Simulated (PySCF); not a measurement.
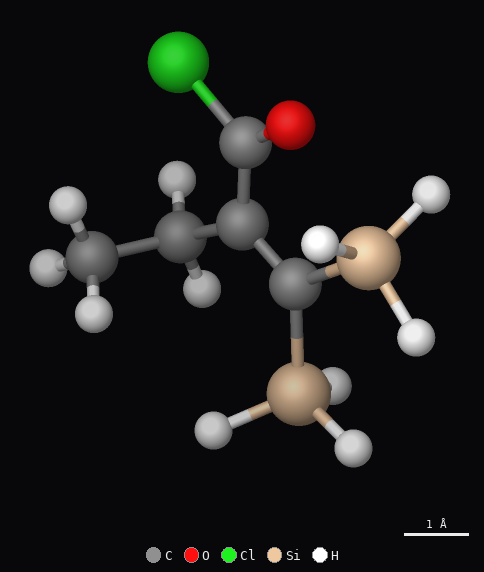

This is the input geometry for a relaxation of C5H11ClOSi2. Style: ball-and-stick. Shown at a tilt.

The start comes from GFN2-xTB.

Computed with PySCF 2.14.0, density-fitted response routines, PBE0-D3(BJ)/def2-SVP geometry optimisation, gas phase.

```xyz
20

C     2.3630   -0.2786   -0.7353
C     1.3762   -0.9176    0.2432
C     0.2693    0.0367    0.5922
C     0.4986    1.0432    1.6106
O    -0.2896    1.8839    1.9524
Cl    2.0643    1.0218    2.4208
C    -0.9440    0.0647    0.0007
Si   -1.3990   -1.1895   -1.3456
Si   -2.2281    1.3684    0.5392
H     3.1416   -0.9901   -0.9993
H     2.8316    0.5954   -0.2902
H     1.8502    0.0297   -1.6437
H     1.9093   -1.2148    1.1477
H     0.9492   -1.8130   -0.2099
H    -1.4651   -2.5194   -0.7301
H    -2.6934   -0.8372   -1.9194
H    -0.3891   -1.1837   -2.4082
H    -3.4008    1.0581   -0.3019
H    -1.7989    2.7088    0.1568
H    -2.6503    1.1436    1.9169
```

Q: Where does the relaxation end?

A: The energy falls by 3.51 kcal/mol in 7 geometry steps. Largest force component: 1.1 eV/Å at the start, 0.011 eV/Å at the end. The largest move after the best rigid fit is that of H19, 0.14 Å. Largest moves by element: H 0.14 Å, O 0.10 Å, Cl 0.09 Å, Si 0.09 Å, C 0.08 Å. Some distances before and after: O5–Si9 2.454 → 2.639 Å, C3–C4 1.450 → 1.493 Å, Si8–H16 1.459 → 1.489 Å, Si8–H15 1.467 → 1.497 Å. Bond angles that change, for instance: H19–Si9–H20 118.3° → 112.3°, C3–C7–Si9 119.7° → 124.0°, C3–C7–Si8 120.9° → 118.5°.

History of the run:

```tsv
step	E − E(0), kcal/mol	largest force component, eV/Å
0	0.00	1.0841
1	-3.31	0.2279
2	-3.42	0.3030
3	-3.41	0.1277
4	-3.48	0.0954
5	-3.49	0.0902
6	-3.51	0.0170
7	-3.51	0.0106
```

Final geometry:

```xyz
20

C     2.3732   -0.3085   -0.7577
C     1.3670   -0.9086    0.2226
C     0.2780    0.0562    0.6075
C     0.5501    1.0767    1.6631
O    -0.2185    1.9171    2.0157
Cl    2.1502    0.9931    2.4385
C    -0.9524    0.1012    0.0305
Si   -1.3633   -1.1593   -1.3227
Si   -2.3095    1.3470    0.5107
H     3.1513   -1.0430   -1.0125
H     2.8698    0.5713   -0.3233
H     1.8781    0.0034   -1.6894
H     1.8909   -1.2446    1.1298
H     0.9095   -1.8093   -0.2162
H    -1.4402   -2.5306   -0.7284
H    -2.6742   -0.8296   -1.9482
H    -0.3112   -1.1638   -2.3845
H    -3.4870    0.9895   -0.3438
H    -1.9297    2.7492    0.1734
H    -2.7374    1.2032    1.9317
```

After the run, drawn alike:

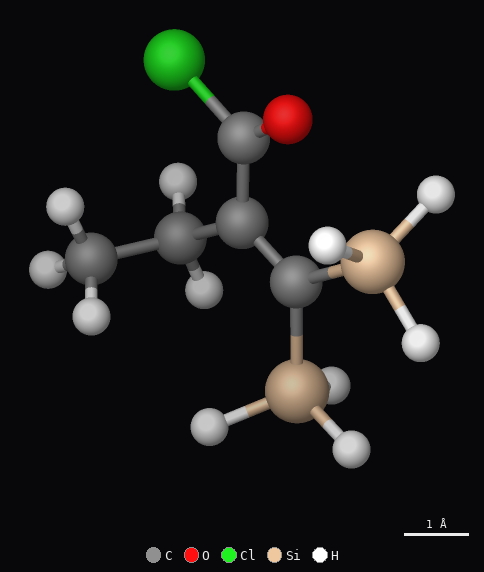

Run time: the PBE0-D3(BJ)/def2-SVP geometry optimisation behind this (20 atoms in its input) took 5 min on one thread (processor not recorded).
